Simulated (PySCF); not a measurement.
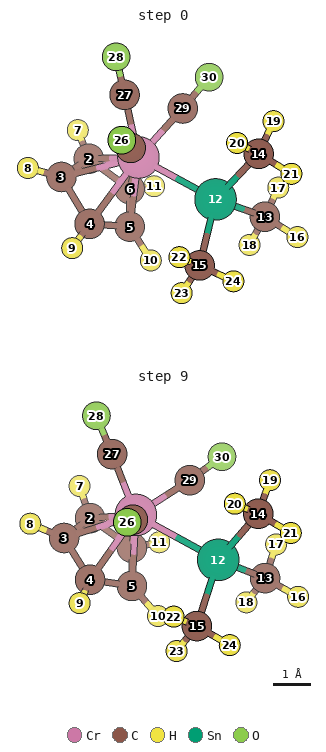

The structure of C11H14CrO3Sn before (top) and after (bottom) a relaxation, at one scale.

Style: ball-and-stick. Shown at a tilt.

The start comes from GFN2-xTB. Its atoms were then displaced at random by about 0.03 Å.

Method: PySCF 2.14.0, density-fitted response routines, PBE0-D3(BJ)/def2-SVP geometry optimisation, gas phase. 

Question: What changed between the two?

Answer: An O atom moves most after the best rigid fit: 0.72 Å. Largest moves by element: O 0.72 Å, C 0.39 Å, H 0.35 Å, Cr 0.15 Å, Sn 0.09 Å. Some distances before and after: C–C 1.850 → 2.390 Å, C–C 1.907 → 2.388 Å, C–C 1.563 → 1.418 Å, Cr–Sn 2.587 → 2.728 Å. Bond angles that change, for instance: Cr–C–H 134.8° → 124.1°, Cr–C–H 132.6° → 123.4°, C–C–H 135.1° → 126.0°. After 9 geometry steps the energy has fallen by 286.6 kJ/mol.

Run time: the PBE0-D3(BJ)/def2-SVP geometry optimisation behind this (30 atoms in its input) took 14 min on 2 threads of Intel Xeon Platinum 8259CL, with a peak memory of 3.4 GiB. The host was shared, so the time is rough.
